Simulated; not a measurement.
Input file:

```
crystal:
  periodic: [false, false, false]
  atoms:
    - {symbol: C, position_ang: [-1.601329, 0.561912, 1.149582]}
    - {symbol: B, position_ang: [-0.282333, -0.140384, 1.569413]}
    - {symbol: Si, position_ang: [1.035696, -0.991133, 0.304818]}
    - {symbol: O, position_ang: [0.607796, -0.950279, -1.293171]}
    - {symbol: C, position_ang: [0.597669, 0.252264, -2.020616]}
    - {symbol: H, position_ang: [-1.327856, 1.631884, 1.112433]}
    - {symbol: H, position_ang: [-2.401615, 0.497882, 1.891150]}
    - {symbol: H, position_ang: [-1.983418, 0.305247, 0.159952]}
    - {symbol: H, position_ang: [0.012345, -0.152558, 2.735997]}
    - {symbol: H, position_ang: [1.181593, -2.435550, 0.637760]}
    - {symbol: H, position_ang: [2.374057, -0.337380, 0.474603]}
    - {symbol: H, position_ang: [1.599450, 0.695568, -2.078467]}
    - {symbol: H, position_ang: [0.256055, 0.039780, -3.035504]}
    - {symbol: H, position_ang: [-0.081011, 0.993547, -1.579153]}
basis:
  gaussian: {orbitals: def2-TZVPP}
hamiltonian: {xc: pbe0, dispersion: d4}
output: {orbitals: {seedname: orbitals}}
```

Command:

```sh
dft run in.yaml --threads 4 --pin off --events-out ev --progress --plain --max-ram 10444MiB
```

Geometry: PBE0-D4/def2-TZVP.

The calculation used RKS PBE0-D4/def2-TZVPP.

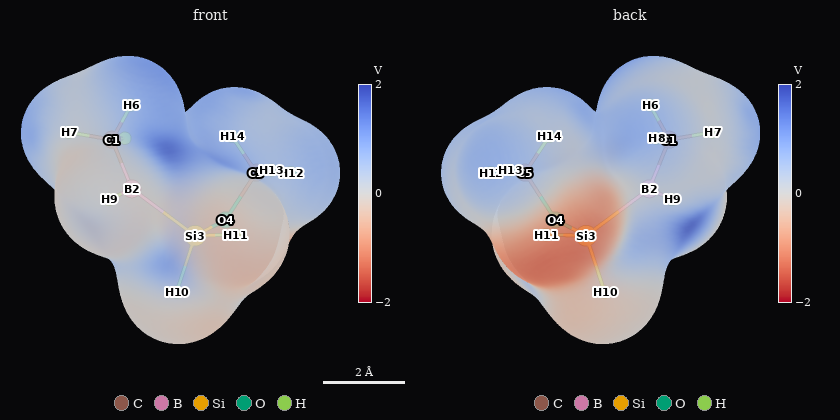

C2H9BOSi (SMILES CB[SiH2]OC). The electrostatic potential painted on the density surface at 0.002 e/bohr³, seen from the front and from behind; the colour scale runs from red (negative) to blue (positive).

Q: Which sites attract a positive test charge, and which a negative one?

A: A positive charge is drawn to the negative regions and a negative charge to the positive ones. The most negative region (about −1.4 V) lies over O4, the most positive (about +1.6 V) over B2. O4 is a likely acceptor of a hydrogen bond.

The PBE0-D4/def2-TZVPP single point behind this (14 atoms in its input) took 4.1 s of wall time on 4 threads of Arm Neoverse V1. The host was shared, so the time is rough. The program was a development build.
